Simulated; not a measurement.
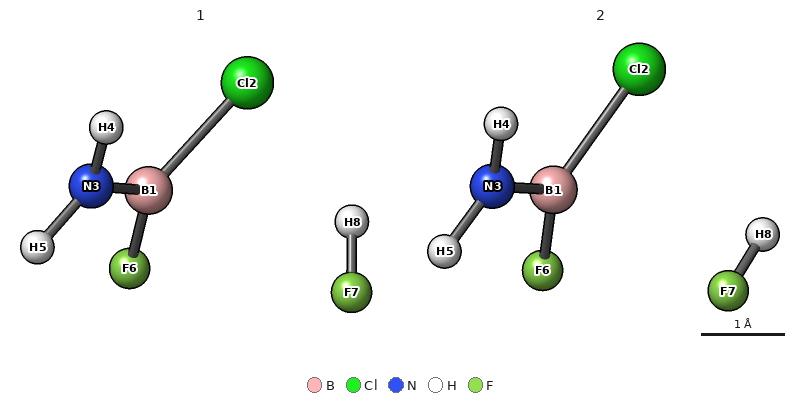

Two geometries of BNH3ClF2, drawn at one scale. One is the start of a relaxation, the other its converged end. Style: ball-and-stick. Shown at a tilt.

Computed with an electronic-structure code, RKS PBE/def2-SVP. Settings: no spin polarisation; force threshold 0.03 eV/Å; at most 50 steps.

Which one is relaxed?

Structure 1 is the relaxed one. The run prepares an end point of a later path (reaction) calculation, from a guessed geometry. The largest move after the best rigid fit is that of F7, 0.28 Å. By element the largest moves are F 0.28 Å, H 0.22 Å, Cl 0.19 Å, B 0.07 Å, N 0.02 Å. Some distances before and after: B1–Cl2 1.841 → 1.807 Å, F7–H8 0.932 → 0.943 Å. The energy falls by 0.079 eV in 9 accepted moves (10 points after the start). The largest force component goes from 0.54 to 0.0091 eV/Å. The line search rejected the trial step at point 3 of the run.

Limits of the set-up: the start holds two separate molecules, 2.5 Å apart at their closest, whose relative position is a soft coordinate and is computed without a dispersion correction.

Cost: the PBE/def2-SVP relaxation behind this (8 atoms in its input) took 17 s of wall time on 2 threads of Intel Xeon Platinum 8259CL (Skylake/Cascade Lake), with a peak memory of 0.17 GiB. The host was shared with other jobs. The program was a development build.
